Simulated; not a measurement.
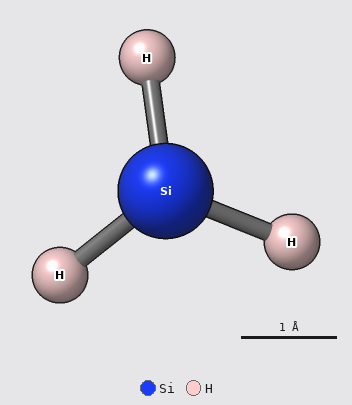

*The structure as given in the input (ball-and-stick view, seen on its broad side).*

Single-point calculation, with input and output: SiH$_{3}$

The run: single-point calculation of SiH$_{3}$, multiplicity 2. Method and program: HF/def2-SVP, UHF.

The geometry was optimised with PBE0/def2-SVP.

### Input file
```yaml
crystal:
  periodic: [false, false, false]
  atoms:
    - {symbol: Si, position_ang: [-1.200129, 0.537348, -0.961450]}
    - {symbol: H, position_ang: [-1.909302, -0.696381, -0.507615]}
    - {symbol: H, position_ang: [-1.134090, 0.609606, -2.451846]}
    - {symbol: H, position_ang: [-1.822679, 1.766126, -0.384190]}
basis:
  gaussian:
    orbitals: def2-SVP
magnetization:
  spin_polarized: true
  initial_magnetization: 1
hamiltonian:
  xc: hf
```

Run on 1 thread of Intel Xeon @ 2.50GHz (Skylake/Cascade Lake), 32 GiB of memory available, shared host.

Launched with:
```bash
dft run molecule.yaml --threads 1 --pin off --max-ram 3480MiB --events-out events.jsonl --progress --plain --runs-dir runs
```

### What the program printed
```
Functional definition: HF
  name "HF"
  exchange = exact_x
  correlation = 0
324 factors; integrals over basis functions are off by at most 1.1e-3 eV
mean field evaluation 1: about -7905.2359 eV, gradient 6.8e0 eV
mean field evaluation 2: about -7905.2360 eV, gradient 6.8e0 eV
mean field evaluation 4: about -7905.8231 eV, gradient 5.1e-1 eV
mean field evaluation 8: about -7905.8288 eV, gradient 1.0e-5 eV
mean field -7905.82878178 eV, -290.5338489671 hartree, gradient 1.0e-5 eV, S^2 0.754136; 0 other end points of the search recorded, 0 dependent functions left out
reference -7905.82878178 eV, -290.5338489671 hartree; 9, 8 occupied and 24, 25 virtual orbitals, 324 factors
Total energy: -7905.82878178 eV, -290.5338489671 hartree
```

### Results in brief

| quantity | value |
| --- | --- |
| outcome | converged |
| total energy | −290.533849 hartree |
| basis functions | 33 |
| ⟨S²⟩ | 0.754 |
| SCF solution under orbital rotations | stable |
| peak memory | 0.082 GiB |

The run behind this (4 atoms in its input) took 0.16 s of wall time on one thread of Intel Xeon Platinum 8259CL (Skylake/Cascade Lake). The machine was shared, so the time is rough. The program was a development build.
